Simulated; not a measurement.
**What a change does: single-point calculation on SnPb$_{3}$Se$_{4}$**

System: SnPb$_{3}$Se$_{4}$ (16 atoms in the cell).
Method of the first run: DFT PBEsol, scalar-relativistic, plane waves, PAW, no spin polarisation.

The structure was built on a prototype by a generator; it need not be a known phase. Text and figures count atoms from 1; the logs count them from 0 in places.

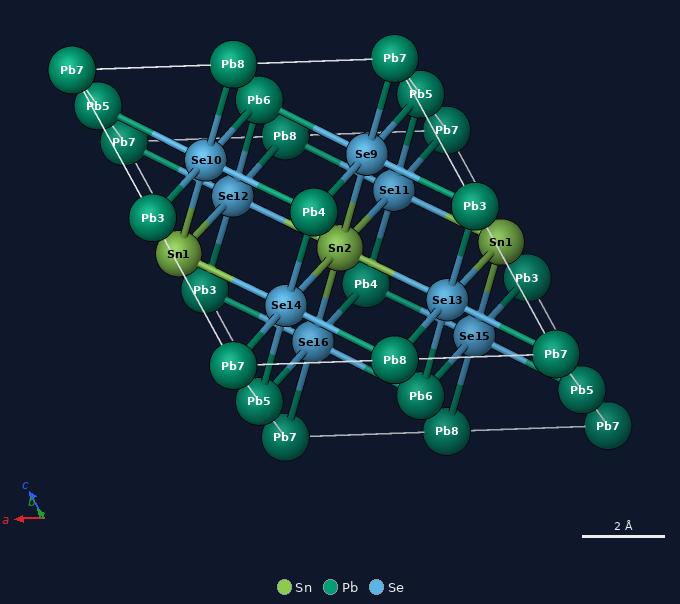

Figure 1. The structure (ball-and-stick view of the reduced cell, seen at an oblique angle; atoms are numbered from 1 in the order of the input). Near neighbours in the crystal (not all of them lie inside the picture): Sn has 6 Se at 3.00 Å; Pb has 6 Se at 3.03 to 3.07 Å; Se has 5 Pb at 3.03 to 3.07 Å and 1 Sn at 3.00 Å; Se has 4 Pb at 3.03 to 3.07 Å and 2 Sn at 3.00 Å.

Input, the first run:
```yaml
crystal:
  lattice:
    - [-0.0014275953, 6.0662580672, -6.0660748289]
    - [6.0648304719, 6.0648304719, 0.0]
    - [6.0662580672, -0.0014275953, -6.0660748289]
  atoms:
    - { symbol: Sn, position: [0.5, 0.0, 0.5] }
    - { symbol: Sn, position: [0.5, 0.5, 0.5] }
    - { symbol: Pb, position: [0.0, 0.0, 0.5] }
    - { symbol: Pb, position: [0.0, 0.5, 0.5] }
    - { symbol: Pb, position: [0.5, 0.0, 0.0] }
    - { symbol: Pb, position: [0.5, 0.5, 0.0] }
    - { symbol: Pb, position: [0.0, 0.0, 0.0] }
    - { symbol: Pb, position: [0.0, 0.5, 0.0] }
    - { symbol: Se, position: [0.2528323188, 0.7471676812, 0.2528323188] }
    - { symbol: Se, position: [0.2528323188, 0.2471676812, 0.2528323188] }
    - { symbol: Se, position: [0.7444918082, 0.75, 0.2555081918] }
    - { symbol: Se, position: [0.7444918082, 0.25, 0.2555081918] }
    - { symbol: Se, position: [0.2555081918, 0.75, 0.7444918082] }
    - { symbol: Se, position: [0.2555081918, 0.25, 0.7444918082] }
    - { symbol: Se, position: [0.7471676812, 0.7528323188, 0.7471676812] }
    - { symbol: Se, position: [0.7471676812, 0.2528323188, 0.7471676812] }
basis:
  ecutwfc: 420
kpoints:
  mp_grid: { grid: [6, 6, 6] }
  band_path: { path: [[0.0, 0.0, 0.0], [0.05, 0.0, 0.0]], npoints: 1 }
hamiltonian:
  xc: pbesol
scf:
  occupations: { method: gaussian, width: 0.1 }
  n_extra_bands: 11
output:
  forces: true
  stress: true
  eigenvalues: true
```

Launched with:
```bash
dft run input.yaml --threads 4 --pin off --max-ram 10240MiB --backend cpu --events-out ev --progress --plain --runs-dir out
```

Hardware: 4 threads of Intel Xeon @ 2.70GHz, 189 GiB of memory available, shared host.

Output, shortened to warnings, some set-up lines, iterations and results (the first run):
```
Basis set: ecut = 420 eV, 8745 PW (Γ), exchange–correlation on 120×120×120 points (8 copies of the dense FFT grid, shifted against one another)
Symmetry: 16 space group operations
k-points: 46 of 216
Initial density: superposition of atomic densities (neutral atoms: chi_scale 0, normalization atom), corrected by the library's trained network
[...]
SCF iter   1: F=—  HF=-125830.964678 eV  |F-HF|=—  |Δ(HF+E_count)|=         —  Δρ=2.44e-3  dr2=4.82e-2  ethr=1.77e-3  ⟨swp⟩=5.5  Hψ=22675  notcnv=0
SCF iter   2: F=—  HF=-125830.943369 eV  |F-HF|=—  |Δ(HF+E_count)|=   2.13e-2  Δρ=1.30e-3  dr2=1.24e-2  ethr=2.01e-5  ⟨swp⟩=2.5  Hψ=11164  notcnv=0
SCF iter   3: F=—  HF=-125830.940343 eV  |F-HF|=—  |Δ(HF+E_count)|=   3.03e-3  Δρ=4.02e-4  dr2=1.36e-3  ethr=5.15e-6  ⟨swp⟩=2.0  Hψ=9517  notcnv=0
SCF iter   4: F=—  HF=-125830.940192 eV  |F-HF|=—  |Δ(HF+E_count)|=   1.51e-4  Δρ=1.75e-4  dr2=1.96e-4  ethr=5.66e-7  ⟨swp⟩=2.0  Hψ=7428  notcnv=0
SCF iter   5: F=—  HF=-125830.940223 eV  |F-HF|=—  |Δ(HF+E_count)|=   3.07e-5  Δρ=4.44e-5  dr2=2.32e-5  ethr=8.16e-8  ⟨swp⟩=2.0  Hψ=10442  notcnv=0
SCF iter   6: F=—  HF=-125830.940465 eV  |F-HF|=—  |Δ(HF+E_count)|=   2.42e-4  Δρ=2.20e-5  dr2=5.57e-6  ethr=9.66e-9  ⟨swp⟩=2.0  Hψ=11362  notcnv=0
SCF iter   7: F=—  HF=-125830.940464 eV  |F-HF|=—  |Δ(HF+E_count)|=   1.87e-7  Δρ=8.86e-6  dr2=9.10e-7  ethr=2.32e-9  ⟨swp⟩=2.0  Hψ=10447  notcnv=0
SCF iter   8: F=—  HF=-125830.940464 eV  |F-HF|=—  |Δ(HF+E_count)|=   8.80e-8  Δρ=3.62e-6  dr2=1.53e-7  ethr=3.79e-10  ⟨swp⟩=2.0  Hψ=11362  notcnv=0
SCF iter   9: F=-125830.940464 eV  HF=-125830.940464 eV  |F-HF|=3.56e-8  |Δ(HF+E_count)|=   6.40e-8  Δρ=2.07e-6  dr2=5.76e-8  ethr=4.17e-11  ⟨swp⟩=8.9  Hψ=31653  notcnv=0
SCF 1 converged in 9 iterations: F = -125830.940464 eV  dr2 = 5.76e-8
NSCF: frozen V_eff on 2 k-points
SCF converged after 9 iterations
Free energy (F): -125830.940464 eV
Harris-Foulkes:  -125830.940464 eV  (|F-HF|=3.56e-8)
Internal energy: -125830.939298 eV  (E = F + TS)
E sigma→0 (E₀):  -125830.939881 eV
Entropy (-TS):   -0.001166 eV (-0.073 meV/atom)
Fermi energy:    9.222795 eV
--- Per-component energies (eV) ---
  E_band       = -3493.509921
  E_kinetic    = 3045.856838
  E_local      = -27671.304451  (includes V_loc(G=0)·N_el)
  E_nonlocal   = -2691.712885
  E_hartree    = 13275.154926
  E_xc         = -2905.210668
  E_vxc        = -1780.894233  (∫ρ·V_xc dr)
  E_paw        = -84587.018754  (= ΣΔE_a)
  E_vpaw       = -945.754867  (= ΣTr[D̂ρ^β])
  E_aug_tail   = -0.004356  (compensation charges beyond the density's cutoff)
  E_ewald      = -24305.709930
  E_core_change = 9.009983  (= ΣΔE_core)
  E_smearing   = -0.001166  (= −TS)
  E_closure    = -0.000000  (closes the sum)
  Σ components = -125830.940464   (vs F -125830.940464, Δ=0.00e0)
--- Forces (eV/Å), atoms counted from 1 ---
  atom   1  Sn     0.00000000     0.00000000    -0.00000000
  atom   2  Sn    -0.00000000    -0.00000000    -0.00000000
  atom   3  Pb    -0.00000000    -0.00000000     0.00000000
  atom   4  Pb    -0.00000000    -0.00000000     0.00000000
  atom   5  Pb    -0.00000000    -0.00000000     0.00000000
  atom   6  Pb    -0.00000000     0.00000000     0.00000000
  atom   7  Pb     0.00000000    -0.00000000     0.00000000
  atom   8  Pb    -0.00000000     0.00000000     0.00000000
  atom   9  Se    -0.00000000     0.00000000    -0.00055328
  atom  10  Se    -0.00000000    -0.00000000    -0.00055328
  atom  11  Se     0.00023184    -0.00023184     0.00000000
  atom  12  Se     0.00023184    -0.00023184     0.00000000
  atom  13  Se    -0.00023184     0.00023184    -0.00000000
  atom  14  Se    -0.00023184     0.00023184     0.00000000
  atom  15  Se     0.00000000     0.00000000     0.00055328
  atom  16  Se    -0.00000000    -0.00000000     0.00055328
  max |Σ_I F_I| component: 4.34e-19 eV/Å
--- Stress (GPa, compression-positive) ---
       -0.005371       0.001095       0.000000
        0.001095      -0.005371       0.000000
        0.000000       0.000000      -0.005092
  P = ⅓ Tr σ = -0.0053 GPa (-0.053 kbar)
```

For the second run the input was changed thus:
```diff
-    - [-0.0014275953, 6.0662580672, -6.0660748289]
-    - [6.0648304719, 6.0648304719, 0.0]
-    - [6.0662580672, -0.0014275953, -6.0660748289]
+    - [0.0, 6.1412353, -6.1412353]
+    - [6.1412353, 6.1412353, 0.0]
+    - [6.1412353, 0.0, -6.1412353]
-    - { symbol: Se, position: [0.2528323188, 0.7471676812, 0.2528323188] }
-    - { symbol: Se, position: [0.2528323188, 0.2471676812, 0.2528323188] }
-    - { symbol: Se, position: [0.7444918082, 0.75, 0.2555081918] }
-    - { symbol: Se, position: [0.7444918082, 0.25, 0.2555081918] }
-    - { symbol: Se, position: [0.2555081918, 0.75, 0.7444918082] }
-    - { symbol: Se, position: [0.2555081918, 0.25, 0.7444918082] }
-    - { symbol: Se, position: [0.7471676812, 0.7528323188, 0.7471676812] }
-    - { symbol: Se, position: [0.7471676812, 0.2528323188, 0.7471676812] }
+    - { symbol: Se, position: [0.25, 0.75, 0.25] }
+    - { symbol: Se, position: [0.25, 0.25, 0.25] }
+    - { symbol: Se, position: [0.75, 0.75, 0.25] }
+    - { symbol: Se, position: [0.75, 0.25, 0.25] }
+    - { symbol: Se, position: [0.25, 0.75, 0.75] }
+    - { symbol: Se, position: [0.25, 0.25, 0.75] }
+    - { symbol: Se, position: [0.75, 0.75, 0.75] }
+    - { symbol: Se, position: [0.75, 0.25, 0.75] }
-  mp_grid: { grid: [6, 6, 6] }
-  band_path: { path: [[0.0, 0.0, 0.0], [0.05, 0.0, 0.0]], npoints: 1 }
+  mp_grid: { grid: [4, 4, 4] }
-  n_extra_bands: 11
```

What does this change do to the results?

With the same functional and potentials, the second run lies 7.2 meV per atom higher (other lines of the input change too). The pressure goes from −0.01 to −1.86 GPa. The largest force goes from 0.001 to 0.229 eV/Å. The volume per atom goes from 27.90 to 28.95 Å³. The SCF takes 8 iterations against 9. The irreducible k-points go from 46 to 18. The plane waves at Γ go from 8745 to 9185. On the same kind of shared host the second run took about 0.33 times as long.

Output, shortened to warnings, some set-up lines, iterations and results (the second run):
```
Basis set: ecut = 420 eV, 9185 PW (Γ), exchange–correlation on 120×120×120 points (8 copies of the dense FFT grid, shifted against one another)
Symmetry: 16 space group operations
k-points: 18 of 64
Initial density: superposition of atomic densities (neutral atoms: chi_scale 0, normalization atom), corrected by the library's trained network
[...]
SCF iter   1: F=—  HF=-125830.851331 eV  |F-HF|=—  |Δ(HF+E_count)|=         —  Δρ=2.53e-3  dr2=5.73e-2  ethr=1.77e-3  ⟨swp⟩=6.4  Hψ=9616  notcnv=0  defer=6
SCF iter   2: F=—  HF=-125830.828183 eV  |F-HF|=—  |Δ(HF+E_count)|=   2.31e-2  Δρ=1.30e-3  dr2=1.30e-2  ethr=2.39e-5  ⟨swp⟩=2.2  Hψ=3797  notcnv=0  defer=12
SCF iter   3: F=—  HF=-125830.825053 eV  |F-HF|=—  |Δ(HF+E_count)|=   3.13e-3  Δρ=4.36e-4  dr2=1.56e-3  ethr=5.40e-6  ⟨swp⟩=2.0  Hψ=3704  notcnv=0  defer=12
SCF iter   4: F=—  HF=-125830.824893 eV  |F-HF|=—  |Δ(HF+E_count)|=   1.60e-4  Δρ=1.93e-4  dr2=1.95e-4  ethr=6.48e-7  ⟨swp⟩=2.0  Hψ=2931  notcnv=0  defer=12
SCF iter   5: F=—  HF=-125830.824937 eV  |F-HF|=—  |Δ(HF+E_count)|=   4.45e-5  Δρ=4.74e-5  dr2=1.72e-5  ethr=8.12e-8  ⟨swp⟩=2.0  Hψ=4428  notcnv=0  defer=12
SCF iter   6: F=—  HF=-125830.825193 eV  |F-HF|=—  |Δ(HF+E_count)|=   2.56e-4  Δρ=2.71e-5  dr2=5.94e-6  ethr=7.17e-9  ⟨swp⟩=2.0  Hψ=4428  notcnv=0  defer=12
SCF iter   7: F=—  HF=-125830.825197 eV  |F-HF|=—  |Δ(HF+E_count)|=   3.62e-6  Δρ=9.99e-6  dr2=8.34e-7  ethr=2.47e-9  ⟨swp⟩=2.0  Hψ=3726  notcnv=0  defer=12
SCF iter   8: F=-125830.825197 eV  HF=-125830.825197 eV  |F-HF|=8.20e-8  |Δ(HF+E_count)|=   1.96e-7  Δρ=2.36e-6  dr2=6.81e-8  ethr=4.17e-11  ⟨swp⟩=8.8  Hψ=14409  notcnv=0
SCF 1 converged in 8 iterations: F = -125830.825197 eV  dr2 = 6.81e-8
SCF converged after 8 iterations
Free energy (F): -125830.825197 eV
Harris-Foulkes:  -125830.825197 eV  (|F-HF|=8.20e-8)
Internal energy: -125830.821051 eV  (E = F + TS)
E sigma→0 (E₀):  -125830.823124 eV
Entropy (-TS):   -0.004146 eV (-0.259 meV/atom)
Fermi energy:    8.702755 eV
--- Per-component energies (eV) ---
  E_band       = -3607.272594
  E_kinetic    = 3037.153177
  E_local      = -28132.248213  (includes V_loc(G=0)·N_el)
  E_nonlocal   = -2691.695464
  E_hartree    = 13450.352028
  E_xc         = -2900.910180
  E_vxc        = -1775.213330  (∫ρ·V_xc dr)
  E_paw        = -84587.030631  (= ΣΔE_a)
  E_vpaw       = -945.977049  (= ΣTr[D̂ρ^β])
  E_aug_tail   = -0.005032  (compensation charges beyond the density's cutoff)
  E_ewald      = -24015.446718
  E_core_change = 9.009983  (= ΣΔE_core)
  E_smearing   = -0.004146  (= −TS)
  E_closure    = -0.000000  (closes the sum)
  Σ components = -125830.825197   (vs F -125830.825197, Δ=0.00e0)
--- Forces (eV/Å), atoms counted from 1 ---
  atom   1  Sn     0.00000000     0.00000000     0.00000000
  atom   2  Sn     0.00000000     0.00000000     0.00000000
  atom   3  Pb     0.00000000     0.00000000     0.00000000
  atom   4  Pb     0.00000000     0.00000000     0.00000000
  atom   5  Pb     0.00000000     0.00000000     0.00000000
  atom   6  Pb     0.00000000     0.00000000     0.00000000
  atom   7  Pb     0.00000000     0.00000000     0.00000000
  atom   8  Pb     0.00000000     0.00000000     0.00000000
  atom   9  Se    -0.00000000     0.00000000    -0.16221196
  atom  10  Se    -0.00000000     0.00000000    -0.16221196
  atom  11  Se     0.16225643    -0.16225643    -0.00000000
  atom  12  Se     0.16225643    -0.16225643    -0.00000000
  atom  13  Se    -0.16225643     0.16225643     0.00000000
  atom  14  Se    -0.16225643     0.16225643     0.00000000
  atom  15  Se     0.00000000     0.00000000     0.16221196
  atom  16  Se     0.00000000     0.00000000     0.16221196
  max |Σ_I F_I| component: 8.29e-17 eV/Å
--- Stress (GPa, compression-positive) ---
       -1.860065       0.004305      -0.000000
        0.004305      -1.860065       0.000000
       -0.000000       0.000000      -1.865815
  P = ⅓ Tr σ = -1.8620 GPa (-18.620 kbar)
```

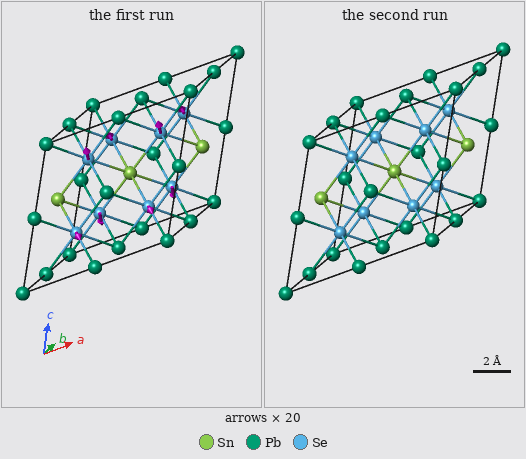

Figure 2. The two input geometries at one scale (ball-and-stick view of the reduced cell, seen slightly off an axis). The pink arrows on the first give the shifts of the atoms relative to the cell, magnified 20 times. The largest moves relative to the cell, 0.048 Å, are those of Se atoms. Sn and Pb stay in place. The volume changes by +3.8 %, with a 8.577 → 8.685 Å (+1.3 %), b = c 8.579 → 8.685 Å (+1.2 %). Among the contacts that change: Se–Sn 3.000 → 3.071 Å, Pb–Se 3.033 → 3.071 Å.

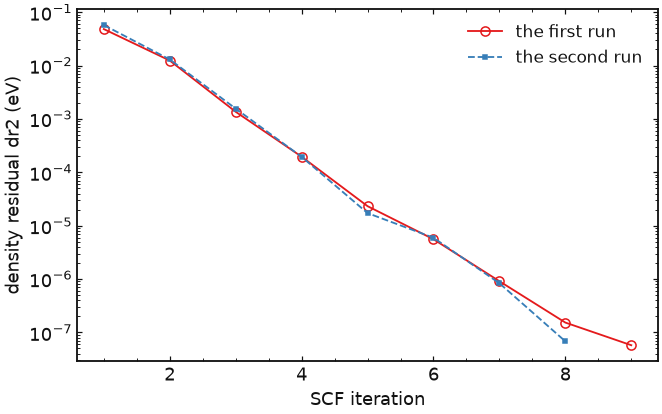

Figure 3. Convergence of the two runs: density residual dr2 against the SCF iteration. The first run takes 9 iterations in all, and the second run takes 8.

The two runs side by side:

```csv
quantity,the first run,the second run
outcome,converged,converged
free energy per atom (eV),−7864.4338,−7864.4266
pressure (GPa),−0.01,−1.86
volume per atom (Å³),27.90,28.95
largest force (eV/Å),0.001,0.229
SCF iterations,9,8
irreducible k-points,46,18
plane waves at Γ,8745,9185
wall time (shared host),76 s,25 s
```

For both runs: Spin–orbit coupling is left out, which matters for Pb.
